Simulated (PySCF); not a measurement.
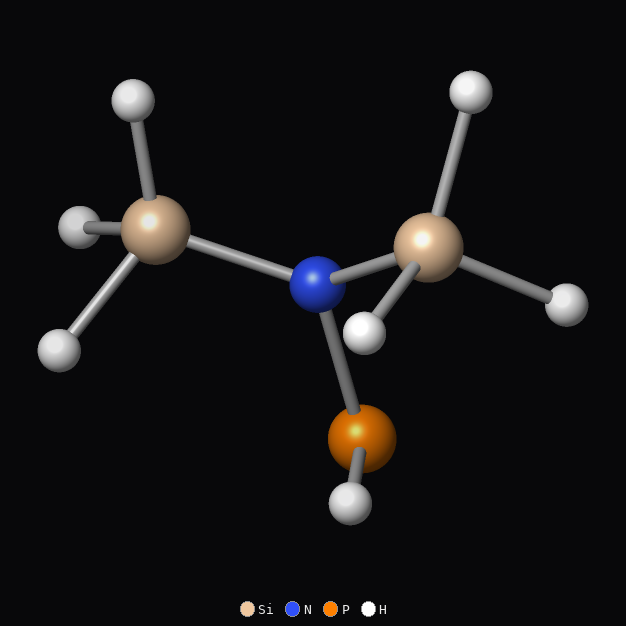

Every bond is drawn as one stick, whatever its order.

State: charge −1, singlet. Geometry: a distorted geometry made from a computed GFN2-xTB structure, not a minimum.

What does the picture show?

Formula H7NPSi2(-). As SMILES it reads `[SiH3]N([SiH3])[PH-]`. It has no ring. Among its groups: Si–H bond, Si–N bond. Coordination, clear cases only: 1 Si tetrahedral; 1 P bent.

The PBE0/pcSseg-1 NMR shielding run behind this (11 atoms in its input) needed 7.7 s on one thread (processor not recorded).
